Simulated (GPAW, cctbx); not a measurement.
# How far are the atoms of Rb2LiAlH6 from free atoms?

Question: by how much does bonding change the X-ray structure factors of Rb2LiAlH6, how firmly does DFT give the change, and what does a routine refinement make of it?

The cell comes from substitution in a known structure type and wasn't matched to any measured phase. All numbers below are calculated.

**1. Relax the structure**

The density hangs on the geometry, so cell and atoms are relaxed first, with the symmetry held. The cutoff is set higher than for the density because stress converges slowly with plane waves.

Settings: GPAW 26.7.0, PBE, 670 eV, 4×4×4 k-points, Fermi–Dirac width 0.1 eV, BFGS to 0.03 eV/Å.

```text
cell
1.0
     0.000000000    4.046000000    4.046000000
     4.046000000    0.000000000    4.046000000
     4.046000000    4.046000000    0.000000000
Rb Al Li H
2 1 1 6
Direct
0.250000000 0.250000000 0.250000000
0.750000000 0.750000000 0.750000000
0.000000000 0.000000000 0.000000000
0.500000000 0.500000000 0.500000000
0.781400000 0.781400000 0.218600000
0.218600000 0.218600000 0.781400000
0.218600000 0.781400000 0.218600000
0.218600000 0.781400000 0.781400000
0.781400000 0.218600000 0.781400000
0.781400000 0.218600000 0.218600000
```

```console
$ OMP_NUM_THREADS=1 mpirun -n 4 gpaw python run.py > gpaw.log
```

```text
BFGS:    0      -30.071555        0.267093
BFGS:    1      -30.077705        0.235868
BFGS:    2      -30.100118        0.015880
cell  5.7280 5.7280 5.7280  60.00 60.00 60.00
volume 132.887 A^3, largest force 0.008 eV/A, largest stress 0.19 GPa
```

After 2 steps the volume has changed by +0.3 % and the energy by -0.029 eV; the largest stress left is 0.19 GPa. It took 23 s on 4 cores of Intel(R) Xeon(R) Platinum 8488C (Sapphire Rapids) (shared host), peak memory 1.1 GiB.

Relaxed structure: Fm-3m (no. 225), a = 8.1005 Å, b = 8.1005 Å, c = 8.1005 Å, α = 90.00°, β = 90.00°, γ = 90.00°.

| atom | mult. | x | y | z |
| --- | --- | --- | --- | --- |
| Rb1 | 8 | 1/4 | 3/4 | 3/4 |
| Al1 | 4 | 0 | 0 | 0 |
| Li1 | 4 | 1/2 | 0 | 0 |
| H1 | 24 | 0 | 0 | 0.7773 |

**2. The all-electron density**

X-rays see the whole electron density, so the PAW density is rebuilt with its core regions. Subtracting spherical free atoms from the same code cancels the cores and leaves the deformation density Δρ, the part due to bonding.

Settings: PBE, 550 eV, 5×5×5 k-points, Fermi–Dirac width 0.1 eV; primitive cell of 10 atoms.

```console
$ OMP_NUM_THREADS=1 mpirun -n 4 gpaw python run.py > gpaw.log
```

```text
|iter:   1|       0s |  -32.823709 | -0.59 |       |
|iter:   2|       0s |  -32.404617 | -2.66 | -0.81 |
|iter:   3|       1s |  -30.095212 | -1.21 | -0.84 |
...
|iter:   6|       2s |  -30.075673c| -5.44 | -2.63 |
|iter:   7|       3s |  -30.075723c| -6.32 | -3.13 |
|iter:   8|       3s |  -30.075723c| -7.93c| -4.07c|
```

```text
grid (64, 64, 64)  electrons 96.000  moved by bonding 1.623 e
deformation density beyond 0.5 A of the nuclei: max 0.196, min -0.084 e/A^3
atom        x       y       z   Voronoi charge  moment
Rb1    0.2500  0.2500  0.2500      0.236       0.00
Rb2    0.7500  0.7500  0.7500      0.236       0.00
Al3    0.0000  0.0000  0.0000      0.265       0.00
Li4    0.5000  0.5000  0.5000      0.162       0.00
H 5    0.7773  0.7773  0.2227     -0.150       0.00
H 6    0.2227  0.2227  0.7773     -0.150       0.00
H 7    0.2227  0.7773  0.2227     -0.150       0.00
H 8    0.2227  0.7773  0.7773     -0.150       0.00
H 9    0.7773  0.2227  0.7773     -0.150       0.00
H 10   0.7773  0.2227  0.2227     -0.150       0.00
mean inner potential of superposed free atoms 12.785 V
total magnetic moment 0.000 muB
```

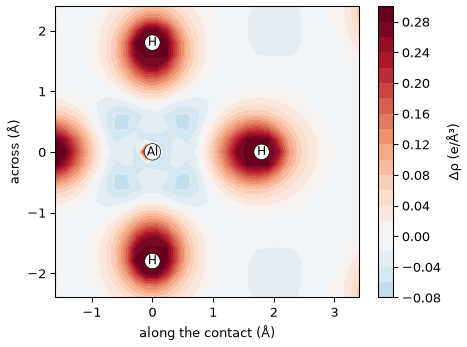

Deformation density in a plane through the shortest contact of the Al atom at the origin; red gains electrons, blue loses them.

H gains most (-0.15 e) and Al loses most (+0.27 e); H is the most electronegative element, but the order of the others doesn't follow electronegativity. Such charges fall far short of formal ones, since overlapping free atoms already put density on their neighbours. Along the shortest contact from the Al atom at the map's origin, Al–H at 1.80 Å, Δρ is +0.04 e/Å³ at the midpoint; the highest value on the line, +0.21, lies at the edge of the range, 0.5 Å from H, and is an atomic rather than a bond feature: little sits at the middle, as in a polar contact, whose build-up shifts to the more electronegative atom. At the midpoints of other shortest contacts it is 0.00 (Li–H, 2.25 Å), -0.02 (H–H, 2.55 Å) and -0.01 (Rb–H, 2.87 Å) e/Å³. Point values carry grid noise of about 0.01 e/Å³. The run needed 8 iterations, 11 s.

**3. Structure factors**

The Fourier components of Δρ, added to those of the free atoms, give the static X-ray structure factors; the Mott–Bethe relation turns them into the Fourier components V of the potential that fast electrons feel.

```text
static structure factors of the conventional cell: F in electrons, V (Mott-Bethe) in volts
   h  k  l      d  |F| table  |F| free   |F| DFT   change   |V| free  |V| DFT  change %
   1  1  1  4.6768    39.011    38.792    39.612    0.820     1.002    0.847    -15.4
   0  2  0  4.0503   205.584   206.439   204.474   -1.965     2.418    2.696     11.5
   0  2  2  2.8640   285.424   286.380   284.584   -1.796     4.707    4.834      2.7
   1  3  1  2.4424    28.757    28.958    28.447   -0.511     0.506    0.532      5.2
   2  2  2  2.3384   199.210   196.349   201.415    5.066     2.747    2.508     -8.7
   0  4  0  2.0251   268.645   265.898   269.490    3.591     4.112    3.985     -3.1
   1  3  3  1.8584    24.018    24.770    23.456   -1.313     0.259    0.299     15.1
   0  4  2  1.8113   167.248   168.161   167.444   -0.717     1.618    1.638      1.3
   2  4  2  1.6535   235.073   235.941   234.804   -1.137     2.715    2.742      1.0
   3  3  3  1.5589    21.225    22.349    20.836   -1.513     0.122    0.154     26.0
   1  5  1  1.5589    27.290    26.376    27.556    1.180     0.470    0.445     -5.3
   0  4  4  1.4320   227.636   225.696   226.748    1.052     2.735    2.716     -0.7
   1  5  3  1.3692    23.964    23.630    23.944    0.313     0.321    0.316     -1.6
   2  4  4  1.3501   147.586   148.046   148.026   -0.020     1.244    1.244      0.0
```

The largest X-ray change is +5.07 e on 222, 2.6 % of |F|. For electrons V goes as (Z − F)/g², so a change of F counts against Z − F, which is small at low angle and wherever the atoms' terms cancel: |V| of 333 moves by +26.0 % (0.12 to 0.15 V) against -6.8 % in |F|. The tabulated Hartree–Fock atoms differ from the free DFT atoms by up to 2.86 e, so the choice of reference atom matters too.

**4. The functional ladder**

The same geometry is run with other functionals, to see whether the bonding signal is larger than the spread between approximations. Free atoms are LDA for LDA and PBE otherwise; meta-GGAs and hybrids keep PBE cores. Any other changed setting is in the row's label.

```csv
run,ΔF 222 (e),ΔF 040 (e),ΔF 020 (e),q(H) (e),moved (e),time
PBE,+5.066,+3.591,-1.965,-0.150,1.623,11 s
LDA,+4.746,+3.306,-1.959,-0.145,1.538,10 s
r2SCAN,+5.417,+3.843,-1.932,-0.161,1.733,44 s
```

At the base's settings ΔF(222) spans +4.746 to +5.417 e, a spread of 13 % of the PBE value; over the three listed reflections the spread is at most 15 %, so sign and size hold across the functionals. Times are from shared hosts.

**5. Refining ordinary atoms against data with bonding**

Routine crystallography fits spherical atoms. To see the bias, intensities are simulated from tabulated atoms plus the DFT change ΔF, so that bonding alone can misfit (8656 reflections of the full sphere, merged to the counts below, to 0.4 Å, 0.5 % proportional noise plus counting noise, assumed isotropic U as listed, Δρ smeared by the mean U) and refined with cctbx over different ranges.

| range | data | R1 | GooF | U Rb1 (true 0.0081) | U Al1 (true 0.0114) | U Li1 (true 0.0152) | U H1 (true 0.0266) | largest shift (Å) | Δρ max, min (e/Å³) |
| --- | --- | --- | --- | --- | --- | --- | --- | --- | --- |
| all data | 267 | 0.0040 | 1.75 | 0.0081 | 0.0114 | 0.0155 | 0.0072 | 0.0371 | 0.26, -0.12 |
| low resolution, d > 0.84 | 40 | 0.0045 | 3.74 | 0.0081 | 0.0113 | 0.0154 | 0.0012 | 0.0376 | 0.14, -0.07 |
| high order, d < 0.75 | 212 | 0.0034 | 1.02 | 0.0081 | 0.0114 | 0.0154 | 0.0151 | 0.0021 | 0.10, -0.11 |
| occupancies free, d > 0.7 | 64 | 0.0017 | 1.28 | 0.0081 | 0.0111 | 0.0158 | 0.0292 | 0.0234 | 0.08, -0.05 |

With all data GooF is 1.75, so the misfit of spherical atoms stands above the noise; the top residual peak lies 0.35 Å from H and 1.90 Å from Li. U of H1 is off by -95 % at low resolution and by -43 % from high-order data, where mostly the cores scatter (GooF 1.02). H1 is displaced by 0.038 Å at low resolution. With Rb1 held at 1 and the scale free, the other occupancies refine to Al1 0.993(0.002), Li1 1.001(0.012) and H1 1.406(0.027), on sites that are all full: they absorb part of the misfit, and only ratios to the fixed site mean anything.

**6. Answer**

Bonding moves 1.62 e in the primitive cell of Rb2LiAlH6 and changes the structure factors of the conventional cell in the table above by at most 5.07 e (222, 2.6 %), and among reflections above 2 % of the strongest by up to 6.8 % (333). The shortest bond, Al–H, has Δρ = +0.04 e/Å³ at its midpoint, low for a shared bond; with the charge transfer this is a polar contact. At the base's settings ΔF(222) spans +4.746 to +5.417 e, a spread of 13 % of the PBE value; over the three listed reflections the spread is at most 15 %, so sign and size hold across the functionals. With all data GooF is 1.75, so the misfit of spherical atoms stands above the noise. Limits: static density, frozen cores, no spin–orbit coupling.

[Outputs are excerpts: Python notices, other lines and further rows are left out; steps that failed or that the build refused (PBEsol, TPSS) are not shown.]

[Logs are printed without paths, hosts, clocks, repeated set-up lines and the standing remarks that a program may print on its own settings, such as how far it seeks lower states.]
